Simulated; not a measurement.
# Cs on Rh(111): change of the work function

How does one ordered layer of Cs (fcc site) change the work function of Rh(111), and what dipole does each adsorbate carry?

Method: plane-wave DFT, PBE, built-in PAW.

### 1. Starting point

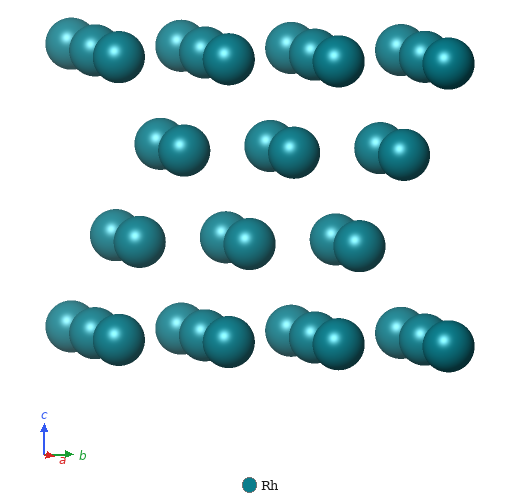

The cell as given, from the side, with the c axis up (rhodium blue). 2×3×1 cells are drawn. Some periodic images of atoms are drawn too.

The cell holds 4 atoms: 4 Rh. Cell: a = 2.687 Å, b = 2.687 Å, c = 24.582 Å, α = 90.0°, β = 90.0°, γ = 60.0°. Vacuum lies along c.

### 2. The clean slab

The bare slab comes first, as the zero from which every change is counted. The two lowest layers are held at bulk places and the upper ones relax. The dipole correction removes the false field that a one-sided slab makes across the periodic vacuum, so each face gets a flat vacuum level of its own.

input.yaml reads:

```yaml
crystal:
  lattice:
    - [2.6870057685, 0.0, 0.0]
    - [1.3435028843, 2.3270152556, 0.0]
    - [0.0, 0.0, 24.5817930688]
  atoms:
    - { symbol: Rh, position: [0.0, 0.0, 0.3661246344] }
    - { symbol: Rh, position: [0.3333333333, 0.3333333333, 0.4553748781] }
    - { symbol: Rh, position: [0.6666666667, 0.6666666667, 0.5446251219] }
    - { symbol: Rh, position: [0.0, 0.0, 0.6338753656] }
kpoints:
  mp_grid: { grid: [12, 12, 1] }
hamiltonian:
  xc: pbe
scf:
  occupations: { method: fermi_dirac, width: 0.1 }
  convergence: { dr2_threshold: 1.0e-08 }
efield:
  axis: 3
  dipole_correction: true
  ramp_position: 0.97
  ramp_width: 0.06
relax:
  f_tol: 0.02
  max_steps: 60
  constraints: [{ sites: [0, 1] }]
output:
  write_potential: true
  write_density: true
  volumetric_format: npy
```

Command:

```sh
dft run input.yaml --threads 4 --pin off --max-ram 6144MiB --backend cpu --events-out ev --progress --plain --runs-dir out
```

Numbers of over 12 decimals in the logs are rounded to 6 here.

What it wrote:

```text
Engine: dft, aarch64-unknown-linux-gnu
Pseudopotentials: kind: paw
Pseudopotential: Rh, paw, valence charge 17, recommended cutoff 420 eV (normal), Rh.paw
Functional definition: PBE
  parameter kappa = 0.804
  parameter beta = 0.066725
  exchange = pbe_x(kappa = kappa, mu = beta*pi^2/3)
  correlation = pbe_c(beta = beta)
Crystal: 4 atoms, lattice volume = 153.703 Å³
Basis set: ecut = 420 eV, 3065 PW (Γ), exchange–correlation on 36×36×360 points (8 copies of the dense FFT grid, shifted against one another)
Bands: 41, of which v1, the nominal top of the filled ones, is band 34 counted from 1 (33 counted from 0)
Symmetry: 6 space group operations
k-points: 19 of 144 (time reversal used)
Non-local potential: Rh, projectors of the file, l = 0: 3, l = 1: 2, l = 2: 2, l = 3: 1
PAW form: soft (Blöchl's): semilocal exchange-correlation on the pseudo side does not see the compensation charge
PAW one-centre angular grid: Rh, 590 points (default); XC on 64 Gauss nodes
Initial density: superposition of atomic densities (neutral atoms: chi_scale 0, normalization atom), corrected by the library's trained network
Initial wavefunctions: pseudopotential atomic-orbital guess
Functional: x = pbe(κ = 0.804, μ = 0.219515), c = pbe(β = 0.066725)
SCF iter   1: F=—  HF=-25610.048058 eV  |F-HF|=—  |Δ(HF+E_count)|=         —  Δρ=3.00e-3  dr2=7.23e-3  ethr=1.77e-3  p=-0.000 e·Å  D=-1.92e-14 V/Å  ΔV_dip=0.00 eV  dr2_dipole=1.99e-7  V_vac-E_F(+/−)=4.98/4.98 eV  ⟨swp⟩=8.3  Hψ=3723  notcnv=0  defer=3
efield: sawtooth ramp at fractional position 0.9700 (set: `efield.ramp_position`, or a place that a band, a saddle search or an elastic batch's reference lends), width 0.0600; the density the first Hamiltonian is built on has a dipole p = -0.000 e·Å; the dipole correction subtracts the counter field D = -1.92e-14 V/Å, which shifts the + side's vacuum level by +0.00 eV against the − side's; the planar-averaged density in the ramp window peaks in size at 3.7e-6 e/Å³
preconditioner: auto → LDOS  [metal: Δε(μ)=0.005 eV  Ē_g=5.586 eV  σ=0.100 eV  W_gap=0.01  n_scr=18 (ndim 8)  ℏωp=18.0 eV  f_vac=0.588  D(μ)=6.30/eV (n_scr^D=38)  β→1.0]
SCF iter   2: F=—  HF=-25610.050254 eV  |F-HF|=—  |Δ(HF+E_count)|=   2.20e-3  Δρ=1.42e-3  dr2=2.83e-3  ethr=1.06e-5  p=0.000 e·Å  D=2.16e-5 V/Å  ΔV_dip=-0.00 eV  dr2_dipole=2.86e-7  V_vac-E_F(+/−)=5.18/5.18 eV  ⟨swp⟩=3.2  Hψ=1977  notcnv=0  defer=5
SCF iter   3: F=—  HF=-25610.049790 eV  |F-HF|=—  |Δ(HF+E_count)|=   4.64e-4  Δρ=6.39e-4  dr2=1.01e-3  ethr=4.16e-6  p=0.000 e·Å  D=7.90e-6 V/Å  ΔV_dip=-0.00 eV  dr2_dipole=2.55e-8  V_vac-E_F(+/−)=5.16/5.16 eV  ⟨swp⟩=3.1  Hψ=1661  notcnv=0  defer=5
SCF iter   4: F=—  HF=-25610.049605 eV  |F-HF|=—  |Δ(HF+E_count)|=   1.86e-4  Δρ=2.42e-4  dr2=8.22e-5  ethr=1.49e-6  p=0.000 e·Å  D=4.72e-6 V/Å  ΔV_dip=-0.00 eV  dr2_dipole=6.19e-10  V_vac-E_F(+/−)=5.17/5.17 eV  ⟨swp⟩=2.0  Hψ=1119  notcnv=0  defer=5
SCF iter   5: F=—  HF=-25610.049588 eV  |F-HF|=—  |Δ(HF+E_count)|=   1.66e-5  Δρ=6.96e-5  dr2=8.04e-6  ethr=1.21e-7  p=0.000 e·Å  D=3.23e-6 V/Å  ΔV_dip=-0.00 eV  dr2_dipole=2.66e-10  V_vac-E_F(+/−)=5.17/5.17 eV  ⟨swp⟩=2.6  Hψ=1459  notcnv=0  defer=5
SCF iter   6: F=—  HF=-25610.049590 eV  |F-HF|=—  |Δ(HF+E_count)|=   1.95e-6  Δρ=1.34e-5  dr2=5.19e-7  ethr=1.18e-8  p=0.000 e·Å  D=1.22e-6 V/Å  ΔV_dip=-0.00 eV  dr2_dipole=2.61e-11  V_vac-E_F(+/−)=5.17/5.17 eV  ⟨swp⟩=2.1  Hψ=1255  notcnv=0  defer=5
SCF iter   7: F=—  HF=-25610.049590 eV  |F-HF|=—  |Δ(HF+E_count)|=   2.80e-7  Δρ=5.14e-6  dr2=1.23e-7  ethr=7.64e-10  p=0.000 e·Å  D=5.89e-7 V/Å  ΔV_dip=-0.00 eV  dr2_dipole=2.89e-12  V_vac-E_F(+/−)=5.17/5.17 eV  ⟨swp⟩=3.3  Hψ=1694  notcnv=0  defer=5
SCF iter   8: F=—  HF=-25610.049590 eV  |F-HF|=—  |Δ(HF+E_count)|=   5.14e-8  Δρ=1.83e-6  dr2=1.41e-8  ethr=1.81e-10  p=0.000 e·Å  D=2.17e-7 V/Å  ΔV_dip=-0.00 eV  dr2_dipole=1.38e-12  V_vac-E_F(+/−)=5.17/5.17 eV  ⟨swp⟩=2.1  Hψ=974  notcnv=0  defer=5
SCF iter   9: F=-25610.049590 eV  HF=-25610.049590 eV  |F-HF|=2.91e-9  |Δ(HF+E_count)|=   5.38e-9  Δρ=5.54e-7  dr2=7.75e-10  ethr=1.47e-11  p=0.000 e·Å  D=8.69e-8 V/Å  ΔV_dip=-0.00 eV  dr2_dipole=6.41e-13  V_vac-E_F(+/−)=5.17/5.17 eV  ⟨swp⟩=9.8  Hψ=5474  notcnv=0
SCF 1 converged in 9 iterations: F = -25610.049590 eV  dr2 = 7.75e-10
  greatest PAW one-centre occupation: 1.000 electrons in one spin orbital (limit 2), on the Rh atom at site 2 (counted from 0), in its partial waves of l = 0
relax step   1: F+E_penalty+E_count = -25610.04959025 eV  Δ(F+E_penalty+E_count) = +0.000e0 eV  max|allowed force component| = 3.499e-2 eV/Å  Δτ_max = 0.0000 Å  (9 SCF iters, accepted)
Initial density: handed on by an earlier stage of this run
Initial wavefunctions: those handed on with the density
iter 1 solved again at ethr=2.02e-5 eV; its pass at ethr=3.10e-3 eV (dr2=1.37e-2 eV) is discarded
SCF iter   1: F=—  HF=-25610.049961 eV  |F-HF|=—  |Δ(HF+E_count)|=         —  Δρ=1.41e-3  dr2=1.32e-2  ethr=2.02e-5  p=-0.000 e·Å  D=-1.61e-8 V/Å  ΔV_dip=0.00 eV  dr2_dipole=4.55e-3  V_vac-E_F(+/−)=5.17/5.17 eV  ⟨swp⟩=1.3  Hψ=2099  notcnv=0  defer=5
efield: sawtooth ramp at fractional position 0.9700 (set: `efield.ramp_position`, or a place that a band, a saddle search or an elastic batch's reference lends), width 0.0600; the density the first Hamiltonian is built on has a dipole p = -0.000 e·Å; the dipole correction subtracts the counter field D = -1.61e-8 V/Å, which shifts the + side's vacuum level by +0.00 eV against the − side's; the planar-averaged density in the ramp window peaks in size at 1.1e-6 e/Å³
preconditioner: auto → LDOS  [metal: Δε(μ)=0.011 eV  Ē_g=5.583 eV  σ=0.100 eV  W_gap=0.03  n_scr=18 (ndim 8)  ℏωp=18.0 eV  f_vac=0.589  D(μ)=6.28/eV (n_scr^D=38)  β→1.0]
SCF iter   2: F=—  HF=-25610.049815 eV  |F-HF|=—  |Δ(HF+E_count)|=   1.46e-4  Δρ=5.73e-4  dr2=4.48e-4  ethr=1.95e-5  p=-0.000 e·Å  D=-7.30e-5 V/Å  ΔV_dip=0.00 eV  dr2_dipole=6.03e-5  V_vac-E_F(+/−)=5.17/5.17 eV  ⟨swp⟩=1.3  Hψ=785  notcnv=0  defer=5
SCF iter   3: F=—  HF=-25610.049725 eV  |F-HF|=—  |Δ(HF+E_count)|=   8.93e-5  Δρ=3.44e-4  dr2=2.78e-4  ethr=6.58e-7  p=0.000 e·Å  D=3.36e-4 V/Å  ΔV_dip=-0.01 eV  dr2_dipole=5.68e-5  V_vac-E_F(+/−)=5.16/5.17 eV  ⟨swp⟩=3.8  Hψ=1937  notcnv=0  defer=5
SCF iter   4: F=—  HF=-25610.049687 eV  |F-HF|=—  |Δ(HF+E_count)|=   3.86e-5  Δρ=4.06e-5  dr2=4.97e-6  ethr=4.09e-7  p=0.000 e·Å  D=1.14e-4 V/Å  ΔV_dip=-0.00 eV  dr2_dipole=1.05e-8  V_vac-E_F(+/−)=5.17/5.17 eV  ⟨swp⟩=2.0  Hψ=1120  notcnv=0  defer=5
SCF iter   5: F=—  HF=-25610.049673 eV  |F-HF|=—  |Δ(HF+E_count)|=   1.33e-5  Δρ=1.60e-5  dr2=7.23e-7  ethr=7.30e-9  p=0.000 e·Å  D=1.16e-4 V/Å  ΔV_dip=-0.00 eV  dr2_dipole=1.37e-8  V_vac-E_F(+/−)=5.17/5.17 eV  ⟨swp⟩=3.6  Hψ=1778  notcnv=0  defer=5
SCF iter   6: F=—  HF=-25610.049674 eV  |F-HF|=—  |Δ(HF+E_count)|=   4.90e-7  Δρ=5.87e-6  dr2=1.11e-7  ethr=1.06e-9  p=0.000 e·Å  D=1.19e-4 V/Å  ΔV_dip=-0.00 eV  dr2_dipole=8.58e-9  V_vac-E_F(+/−)=5.17/5.17 eV  ⟨swp⟩=2.1  Hψ=1045  notcnv=0  defer=5
SCF iter   7: F=-25610.049674 eV  HF=-25610.049674 eV  |F-HF|=3.73e-8  |Δ(HF+E_count)|=   1.27e-7  Δρ=1.67e-6  dr2=5.85e-9  ethr=1.47e-11  p=0.000 e·Å  D=1.18e-4 V/Å  ΔV_dip=-0.00 eV  dr2_dipole=1.68e-11  V_vac-E_F(+/−)=5.17/5.17 eV  ⟨swp⟩=8.8  Hψ=6148  notcnv=0
SCF 2 converged in 7 iterations: F = -25610.049674 eV  dr2 = 5.85e-9
relax step   2: F+E_penalty+E_count = -25610.04967410 eV  Δ(F+E_penalty+E_count) = -8.384e-5 eV  max|allowed force component| = 2.244e-2 eV/Å  Δτ_max = 0.0127 Å  (7 SCF iters, accepted)
SCF iter   1: F=—  HF=-25610.049756 eV  |F-HF|=—  |Δ(HF+E_count)|=         —  Δρ=5.17e-4  dr2=1.81e-3  ethr=2.64e-5  p=0.000 e·Å  D=1.18e-4 V/Å  ΔV_dip=-0.00 eV  dr2_dipole=6.21e-4  V_vac-E_F(+/−)=5.17/5.17 eV  ⟨swp⟩=2.1  Hψ=1238  notcnv=0  defer=5
efield: sawtooth ramp at fractional position 0.9700 (set: `efield.ramp_position`, or a place that a band, a saddle search or an elastic batch's reference lends), width 0.0600; the density the first Hamiltonian is built on has a dipole p = 0.000 e·Å; the dipole correction subtracts the counter field D = 1.18e-4 V/Å, which shifts the + side's vacuum level by -0.00 eV against the − side's; the planar-averaged density in the ramp window peaks in size at 9.0e-7 e/Å³
preconditioner: auto → LDOS  [metal: Δε(μ)=0.011 eV  Ē_g=5.578 eV  σ=0.100 eV  W_gap=0.03  n_scr=18 (ndim 8)  ℏωp=18.0 eV  f_vac=0.589  D(μ)=6.28/eV (n_scr^D=38)  β→1.0]
SCF iter   2: F=—  HF=-25610.049734 eV  |F-HF|=—  |Δ(HF+E_count)|=   2.17e-5  Δρ=1.96e-4  dr2=5.12e-5  ethr=2.66e-6  p=0.000 e·Å  D=1.57e-4 V/Å  ΔV_dip=-0.00 eV  dr2_dipole=7.87e-6  V_vac-E_F(+/−)=5.17/5.17 eV  ⟨swp⟩=1.2  Hψ=936  notcnv=0  defer=5
SCF iter   3: F=—  HF=-25610.049720 eV  |F-HF|=—  |Δ(HF+E_count)|=   1.40e-5  Δρ=1.13e-4  dr2=3.33e-5  ethr=7.53e-8  p=0.000 e·Å  D=2.76e-6 V/Å  ΔV_dip=-0.00 eV  dr2_dipole=7.51e-6  V_vac-E_F(+/−)=5.17/5.17 eV  ⟨swp⟩=3.4  Hψ=1737  notcnv=0  defer=5
SCF iter   4: F=—  HF=-25610.049715 eV  |F-HF|=—  |Δ(HF+E_count)|=   5.03e-6  Δρ=1.39e-5  dr2=6.46e-7  ethr=4.89e-8  p=0.000 e·Å  D=7.60e-5 V/Å  ΔV_dip=-0.00 eV  dr2_dipole=1.23e-8  V_vac-E_F(+/−)=5.17/5.17 eV  ⟨swp⟩=2.0  Hψ=1111  notcnv=0  defer=5
SCF iter   5: F=—  HF=-25610.049722 eV  |F-HF|=—  |Δ(HF+E_count)|=   6.07e-6  Δρ=5.64e-6  dr2=9.33e-8  ethr=9.49e-10  p=0.000 e·Å  D=7.49e-5 V/Å  ΔV_dip=-0.00 eV  dr2_dipole=4.00e-9  V_vac-E_F(+/−)=5.17/5.17 eV  ⟨swp⟩=3.6  Hψ=1645  notcnv=0  defer=5
SCF iter   6: F=—  HF=-25610.049722 eV  |F-HF|=—  |Δ(HF+E_count)|=   1.30e-7  Δρ=1.94e-6  dr2=1.15e-8  ethr=1.37e-10  p=0.000 e·Å  D=7.30e-5 V/Å  ΔV_dip=-0.00 eV  dr2_dipole=7.49e-10  V_vac-E_F(+/−)=5.17/5.17 eV  ⟨swp⟩=2.1  Hψ=1084  notcnv=0  defer=5
SCF iter   7: F=-25610.049722 eV  HF=-25610.049722 eV  |F-HF|=9.62e-9  |Δ(HF+E_count)|=   1.96e-8  Δρ=6.17e-7  dr2=1.04e-9  ethr=1.47e-11  p=0.000 e·Å  D=7.30e-5 V/Å  ΔV_dip=-0.00 eV  dr2_dipole=1.33e-14  V_vac-E_F(+/−)=5.17/5.17 eV  ⟨swp⟩=9.7  Hψ=5421  notcnv=0
SCF 3 converged in 7 iterations: F = -25610.049722 eV  dr2 = 1.04e-9
relax step   3: F+E_penalty+E_count = -25610.04972167 eV  Δ(F+E_penalty+E_count) = -4.757e-5 eV  max|allowed force component| = 3.972e-4 eV/Å  Δτ_max = 0.0047 Å  (7 SCF iters, accepted)
NSCF: frozen V_eff on 19 k-points
the band table was solved once a step of the walk had ended and its energy, with any forces and stress, was formed, with the checks that follow a solve (3905 applications of the Hamiltonian). They found nothing against the state; the energy, forces and stress were not computed again (output.eigenvalues in the input reference)
WARN: The output density's exchange-correlation potential varies sharply where the density is thin. Do not read a vacuum level from v_tot or v_xc, or from such a field of the output density. On a cell that repeats whose density bears no net charge and no dipole along the vacuum's axis use v_es (v_loc + v_h of the components); under efield.dipole_correction with no amplitude use v_es + v_field, which holds any externa [...]
SCF converged after 7 iterations
Free energy (F): -25610.049722 eV
Harris-Foulkes:  -25610.049722 eV  (|F-HF|=9.62e-9)
Internal energy: -25609.837670 eV  (E = F + TS)
E sigma→0 (E₀):  -25609.943696 eV
Entropy (-TS):   -0.212052 eV (-53.013 meV/atom)
Fermi energy:    4.706112 eV
Dipole field:    D = 0.000073 V/Å  (p = 0.000062 e·Å, saw-weighted, corrected)
Work function:   Φ+ = 5.1674 eV   Φ− = 5.1692 eV
Levels:          The Fermi level and band energies are counted from a zero that moves with the ramp; work functions are not
--- Per-component energies (eV) ---
  E_band       = -1526.571696
  E_kinetic    = 2290.090189
  E_local      = -122491.004387  (includes V_loc(G=0)·N_el)
  E_nonlocal   = 1421.302651
  E_hartree    = 59724.728222
  E_xc         = -884.908045
  E_vxc        = -1110.509521  (∫ρ·V_xc dr)
  E_paw        = -14348.611591  (= ΣΔE_a)
  E_vpaw       = -1085.912724  (= ΣTr[D̂ρ^β])
  E_aug_tail   = 0.003404  (compensation charges beyond the density's cutoff)
  E_efield     = 0.000000  (sawtooth field / dipole correction)
  E_vefield    = 0.000015  (∫n·V_field dr)
  E_ewald      = 48678.561888
  E_smearing   = -0.212052  (= −TS)
  E_closure    = 0.000000  (closes the sum)
  Σ components = -25610.049722   (vs F -25610.049722, Δ=0.00e0)
--- Forces (eV/Å), atoms counted from 1 ---
  atom   1  Rh    -0.00000000     0.00000000     0.03097942
  atom   2  Rh     0.00000000    -0.00000000    -0.03084747
  atom   3  Rh    -0.00000000     0.00000000    -0.00039715
  atom   4  Rh     0.00000000    -0.00000000     0.00027270
  max |Σ_I F_I| component: 7.50e-6 eV/Å
--- Band table (eV; the first three rows and the last of 19) ---
  k-point 0: bands = [... 30 lower, 2.7526, 3.6994, 3.6994, 3.9980, 3.9980, 4.7099, 4.7099, 4.8205, ... 3 higher]
  k-point 1: bands = [... 30 lower, 2.5536, 3.5756, 3.5774, 3.8488, 4.0260, 4.1381, 4.5315, 4.7073, ... 3 higher]
  k-point 2: bands = [... 30 lower, 2.9651, 3.0842, 3.3252, 3.5013, 3.8110, 4.0323, 4.6964, 5.0882, ... 3 higher]
  k-point 18: bands = [... 30 lower, 3.6443, 3.6486, 4.5244, 4.8653, 4.9521, 4.9529, 11.6585, 11.8523, ... 3 higher]
--- Relaxed structure (3 steps of the walk, 3 accepted, 0 SCFs on fresh bases) ---
  F+E_penalty+E_count = -25610.04972167 eV   max|allowed force component| = 3.972e-4 eV/Å
  atoms:
    - { symbol: Rh, position: [0.0, 0.0, 0.3661246344] }
    - { symbol: Rh, position: [0.333333, 0.333333, 0.455375] }
    - { symbol: Rh, position: [0.666667, 0.666667, 0.544472] }
    - { symbol: Rh, position: [0, 0, 0.633551] }
```

Run time: 9.4 s. Hardware: 4 threads of Arm Neoverse V2, shared host; peak memory 0.46 GiB; 35 s of CPU time.

Step by step:

| step | energy less that of the first step (eV) | largest force component (eV/Å) |
| --- | --- | --- |
| 1 | 0.0000 | 0.0350 |
| 2 | -0.0001 | 0.0224 |
| 3 | -0.0001 | 0.0004 |

Forces are held to the 6 operations that the run works with; a distortion that breaks them can't arise in this run.

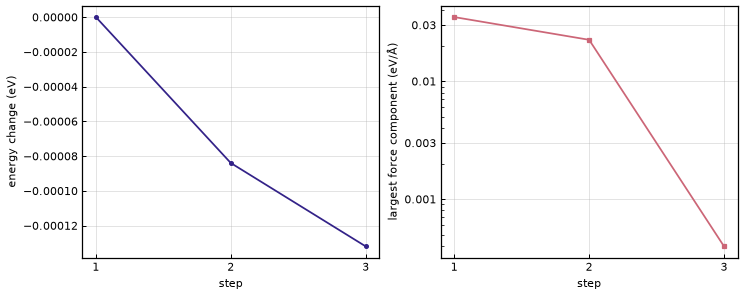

Energy and largest force along the relaxation.

The relaxed structure:

```xyz
4
Lattice="2.6870 0.0000 0.0000 1.3435 2.3270 0.0000 0.0000 0.0000 24.5818" Properties=species:S:1:pos:R:3
Rh    0.0000    0.0000    9.0000
Rh    1.3435    0.7757   11.1939
Rh    2.6870    1.5513   13.3841
Rh    0.0000    0.0000   15.5738
```

Numbers from this step:

| Property | Result |
| --- | --- |
| energy at zero smearing | -25609.9437 eV |
| work function, upper face | 5.167 eV |
| dipole along the normal | 6.18e-5 e·Å |

Running mean over 2.194 Å of the planar mean; the ramp of the sawtooth is left out. Electron's electrostatic potential energy less the Fermi level against z:

| z (Å) | electron's electrostatic potential energy less the Fermi level (eV) |
| --- | --- |
| 4 | 5.17 |
| 6 | 5.10 |
| 8 | -5.57 |
| 10 | -13.1 |
| 12 | -13.3 |
| 14 | -13.2 |
| 16 | -11.5 |
| 18 | 4.85 |
| 20 | 5.17 |

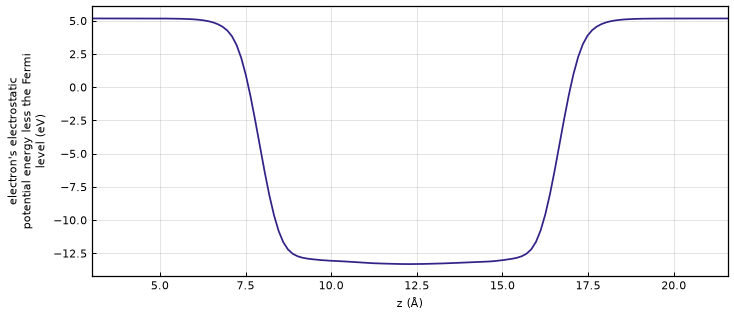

Electron's electrostatic potential energy less the Fermi level against z.

The relaxation took 3 steps and lowered the energy by 1.3e-4 eV; the largest force on the free atoms ends at 4.0e-4 eV/Å.

The work function of the upper face is 5.17 eV.

(Continued in part 2 of 2.)

[Logs are printed without paths, hosts, clocks, repeated set-up lines and the standing remarks that a program may print on its own settings, such as how far it seeks lower states.]

[Hosts, paths, dates, database ids (printed as entryN), source tags and the programs' standing remarks are cut or masked in the printed files.]

[Maps of the electrostatic potential energy from the program leave out the sawtooth potential of an applied field or a dipole correction, so their vacuum need not be flat; planar profiles and work functions include it.]
